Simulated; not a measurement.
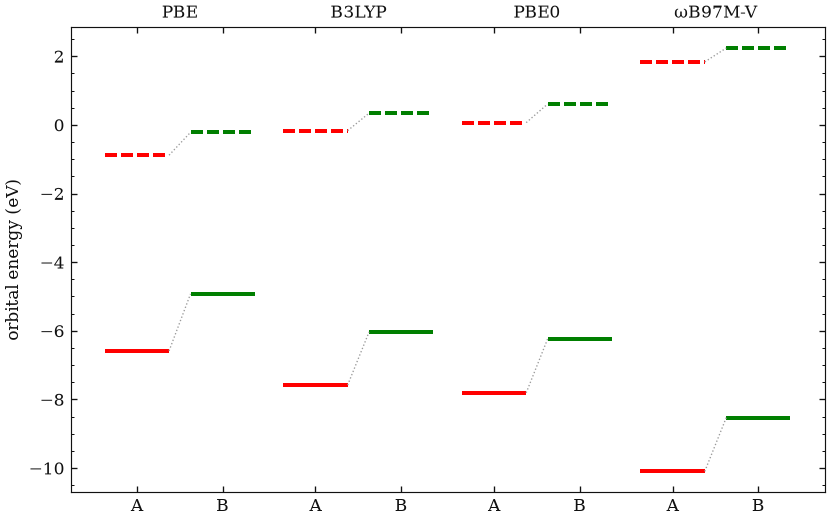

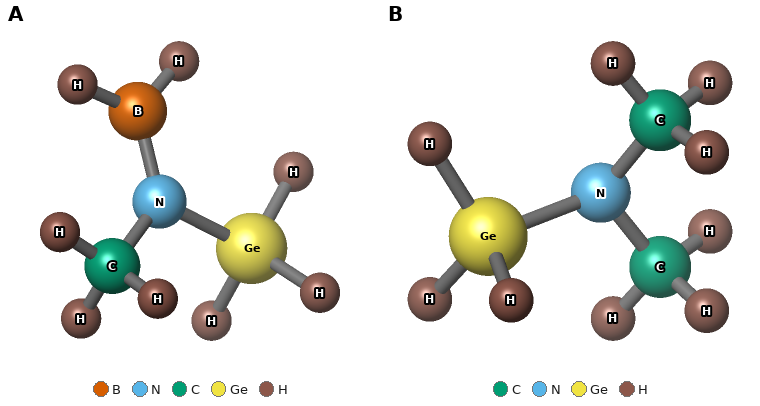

One change: A, CH₈BGeN (SMILES B[N](C)[GeH3]), becomes B, C₂H₉GeN (SMILES C[N](C)[GeH3]). BH₂ on N is replaced by CH₃. HOMO (solid) and LUMO (dashed) computed in def2-TZVPP at PBE0-D4/def2-TZVP geometries, both minima by their frequencies, gas phase. Empty levels above zero depend strongly on the basis.

> What does the change do to HOMO and LUMO?

PBE: the HOMO rises by 1.66 eV, the LUMO rises by 0.67 eV, and the separation goes from 5.70 to 4.71 eV. B3LYP: the HOMO rises by 1.55 eV, the LUMO rises by 0.51 eV, and the separation goes from 7.41 to 6.38 eV. PBE0: the HOMO rises by 1.57 eV, the LUMO rises by 0.54 eV, and the separation goes from 7.87 to 6.84 eV. ωB97M-V: the HOMO rises by 1.56 eV, the LUMO rises by 0.40 eV, and the separation goes from 11.93 to 10.77 eV.

> Do the functionals agree on the effect?

They agree on the direction for both levels; the HOMO shift lies between 1.55 and 1.66 eV and the LUMO shift between 0.40 and 0.67 eV, while the separations themselves differ by up to 6.2 eV between functionals.
